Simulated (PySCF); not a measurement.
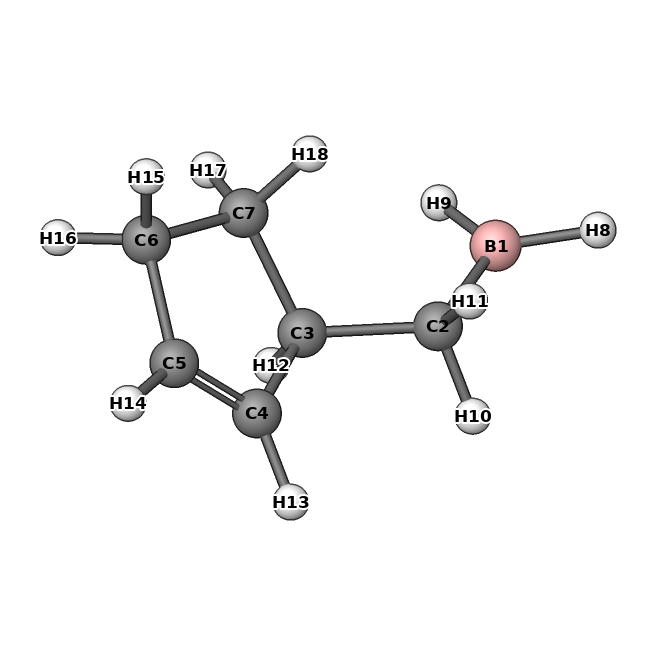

The questions are on isotropic NMR shieldings of the H atoms. The computed structure is the end point of a GFN2-xTB optimisation. No frequency run is at hand to confirm it as a minimum. Properties computed with GIAO PBE0/pcSseg-1 NMR shielding, non-relativistic, gas phase (PySCF 2.14.0).

List the isotropic NMR shieldings of the H atoms.

```tsv
atom	σ (ppm)
H8	23.57
H9	23.45
H10	29.83
H11	29.90
H12	28.37
H13	25.90
H14	25.84
H15	29.15
H16	29.08
H17	29.15
H18	30.78
```

The geometry is semi-empirical. Around B such bond lengths and angles can be off by a tenth of an ångström or more and by several degrees, and values that hang on the shape move with them.

Cost: the PBE0/pcSseg-1 NMR shielding run behind this (18 atoms in its input) took 31 s of wall time on one thread of Arm Neoverse V1, with a peak memory of 0.85 GiB. The host was shared with other jobs, which can slow a run.
